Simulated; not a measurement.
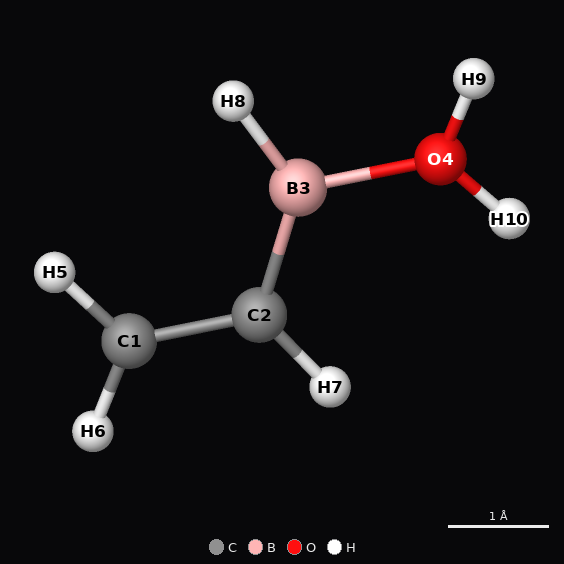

The view is orthographic, and the bar gives the scale. State: charge +1, singlet. The computed structure is the end point of a PBE0-D4/def2-TZVP optimisation. No frequency run is at hand to confirm it as a minimum.

Give an XYZ file in the frame of the picture: x to the right, y up, z towards the viewer, origin at the mean of the atomic positions.

```xyz
10
C2H6BO
C   -1.54  -0.93  -0.46
C   -0.23  -0.66  -0.34
B    0.16   0.62   0.32
O    1.60   0.91   0.45
H   -2.30  -0.24  -0.09
H   -1.91  -1.84  -0.92
H    0.48  -1.39  -0.72
H   -0.49   1.49   0.77
H    1.93   1.72   0.86
H    2.29   0.31   0.13
```

Timing: the PBE0-D4/def2-TZVP run behind this (10 atoms in its input) took 21 s of wall time on 2 threads of Arm Neoverse V2. The host was shared, and the program was a development build.
